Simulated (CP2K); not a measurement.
# Core excitations of methoxyallene at the C K edge

Methoxyallene (C₄H₆O) as a free molecule: its C 1s excitations, computed by linear-response time-dependent DFT in CP2K (PBE with 45 % exact exchange, aug-cc-pVDZ basis) at a relaxed geometry; the core level is corrected by the GW2X method. Each line is drawn as a Gaussian of 0.6 eV full width. Dashed lines mark the ionisation thresholds.

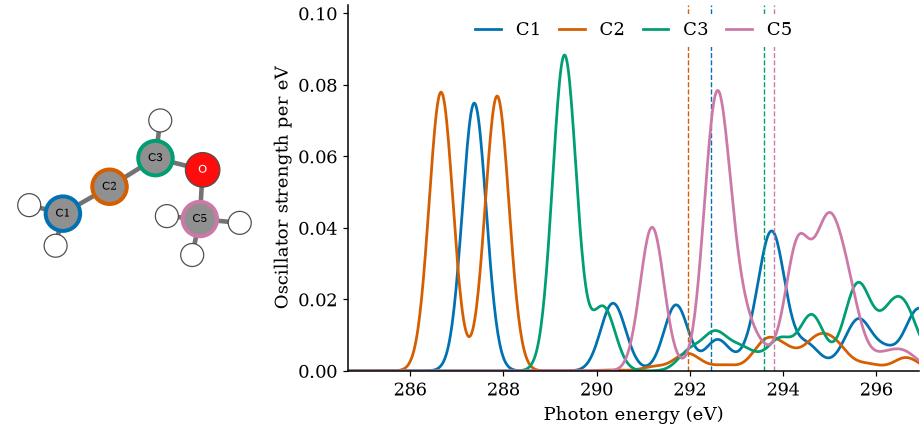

The first maxima lie at 286.7 eV for C2 (bonded to two C), 287.4 eV for C1 (bonded to C and two H), 289.3 eV for C3 (bonded to C, O and H) and 291.2 eV for C5 (bonded to O and three H). The level of C5 is the deepest: its ionisation energy, 293.8 eV, exceeds that of C2 by 1.8 eV. Against measured spectra such C 1s lines come out up to 2.5 eV too high, by how much varies from molecule to molecule. Vibrations aren't included. Past the threshold the finite basis replaces the continuum by separate lines, which shouldn't be read one by one.

Run time: 33 s on 2 threads of Arm Neoverse V1, shared host (CP2K, core-level spectrum, PBEh(45%), all-electron, C4H6O, 11 atoms, basis aug-cc-pVDZ).
